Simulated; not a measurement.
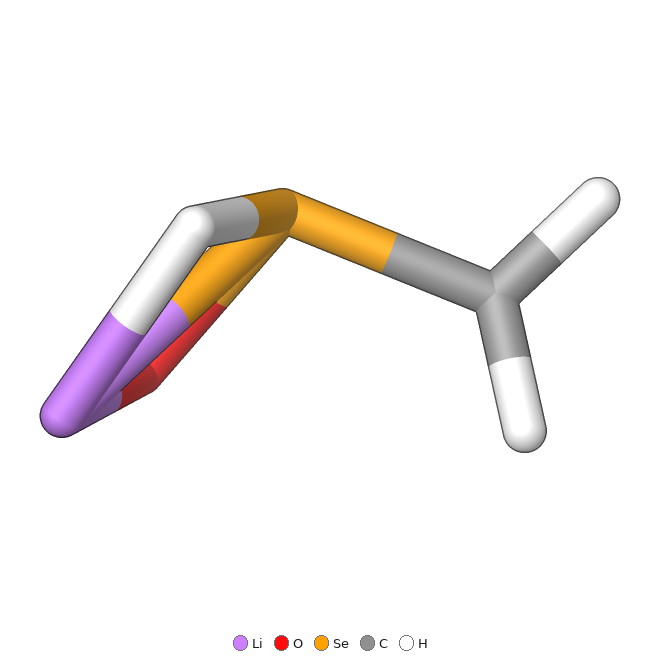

Rendered structure (stick style).

What does the picture show?

Formula CH3LiOSe. This geometry has C1 symmetry. Coordination, clear cases only: 1 C trigonal planar.

More results for the same structure follow; atom numbers are the same in all pictures, views and colours differ. The computed structure is the end point of a PBE0-D4/def2-TZVP optimisation. No frequency run is at hand to confirm it as a minimum.

Geometry

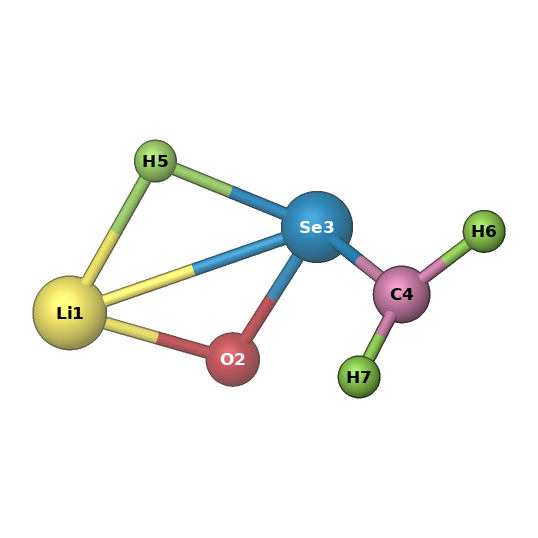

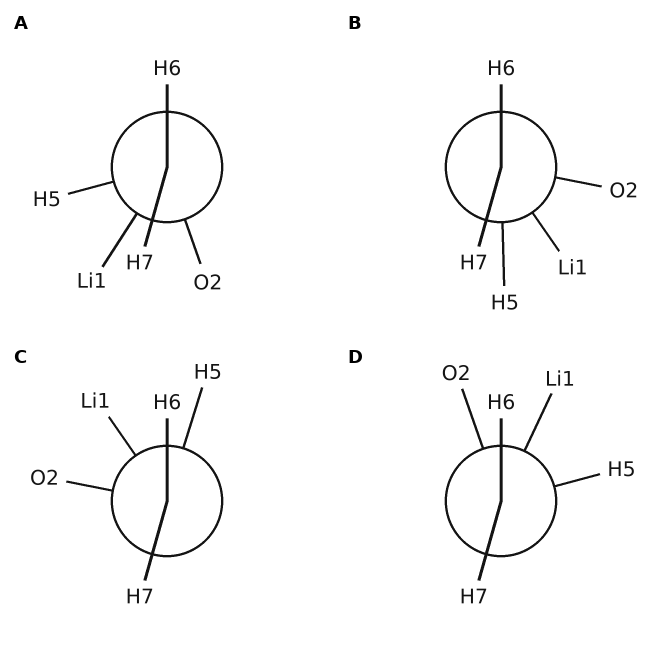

Atoms fade into the background with distance from the viewer. Bonds that would overlap in a projection are set slightly apart. No frequency run is at hand to confirm it as a minimum.

> Which Newman projection shows the view along C4–Se3, with C4 in front?

A. The torsion angle H6–C4–Se3–O2 is 161°, antiperiplanar (anti).

Dipole moment

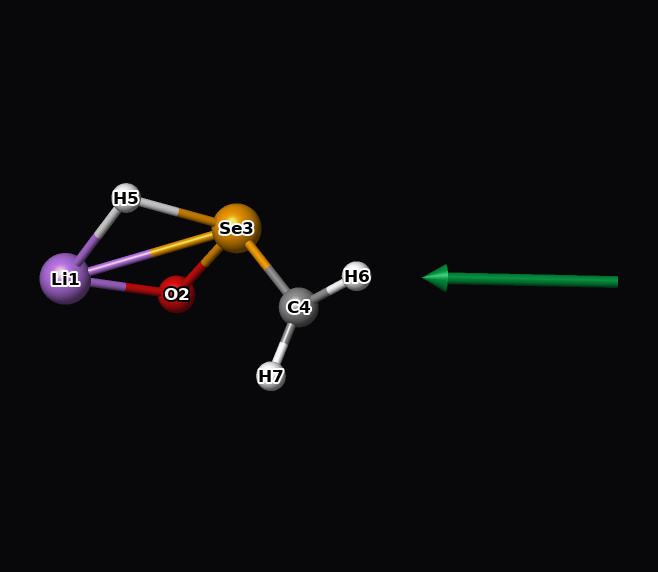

The arrow beside the molecule shows the direction of the dipole moment, from the negative to the positive end (its length means nothing). No frequency run is at hand to confirm it as a minimum. Level of theory: RKS PBE0-D4/def2-TZVP.

> How large is the dipole moment?

4.63 D; it points from the side of H6 to the side of Li1 (the outermost atoms at the two ends).

Electronic properties

No frequency run is at hand to confirm it as a minimum. Method: RKS PBE-D4/def2-TZVPP.

> Estimate the dispersion correction.

−13.6 kJ/mol.

Charges

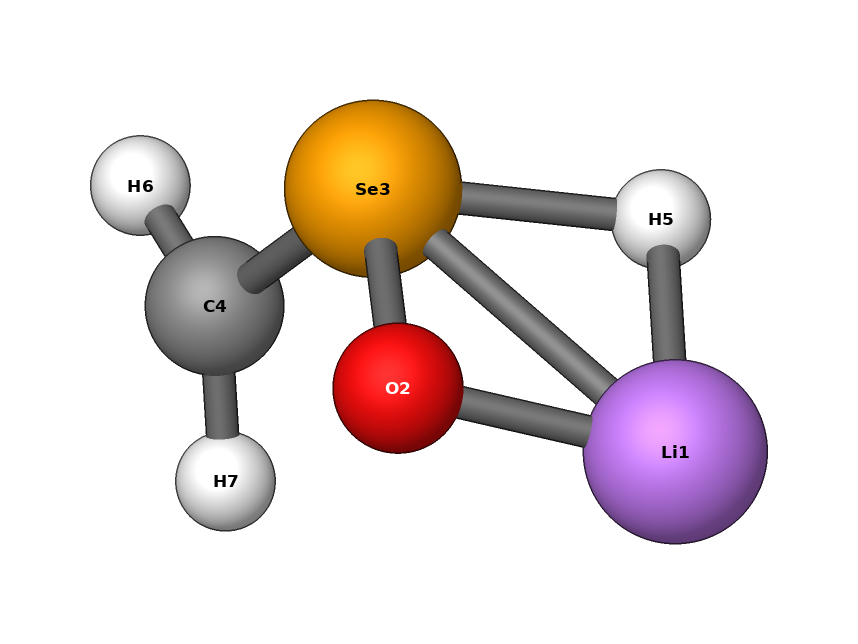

The questions are on Mulliken charges. No frequency run is at hand to confirm it as a minimum. Level of theory: RKS PBE0-D4/def2-TZVP.

> Which atom carries the highest charge (most positive or least negative)?

Li1 (0.69 e).

> And the lowest?

O2 (−0.72 e).

List the Mulliken charges.

| atom | value (e) |
| --- | --- |
| Li1 | 0.69 |
| O2 | −0.72 |
| Se3 | 0.48 |
| C4 | −0.51 |
| H5 | −0.21 |
| H6 | 0.14 |
| H7 | 0.13 |

Mulliken values depend strongly on the basis set and can even reverse the polarity of a bond.

Wall times with 7 atoms in the input: PBE-D4/def2-TZVPP, 2.4 s; PBE0-D4/def2-TZVP, 2 min. They ran on 2 threads of Arm Neoverse V2. Launch command: `dft run in.yaml --threads 2 --pin off --events-out ev --progress --plain --max-ram 4352MiB`. Each time covers all that its run computed. The hosts were shared with other jobs. The program was a development build.
